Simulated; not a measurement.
# As on the C site in C: how the atoms around it move

As on the C site in C, a crystal with space group Fd3̄m: charge state −1, in a supercell of 128 atoms. The atoms were relaxed with PBEsol.

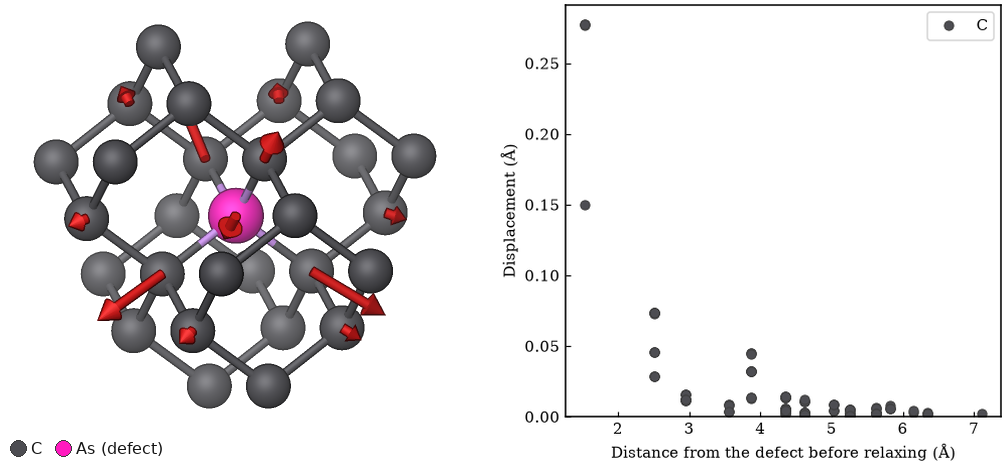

Left: the surroundings of the defect before relaxing, with arrows 5 times as long as the displacements. Right: how far each other atom moves.

The nearest neighbours of the As atom are four C. Their distance from it grows from 1.54 to 1.79 Å on average. As itself leaves the site's centre by 0.13 Å. The largest displacement of another atom is 0.28 Å; beyond 5.0 Å, half the shortest distance between a defect and its periodic image, no atom moves by more than 0.01 Å.

Measured cost: 2.5 min on 4 threads of Arm Neoverse V1, shared host (relaxation of atoms, PBEsol, AsC127, 128 atoms, charge -1, k-mesh 1×1×1, cutoff 420 eV).
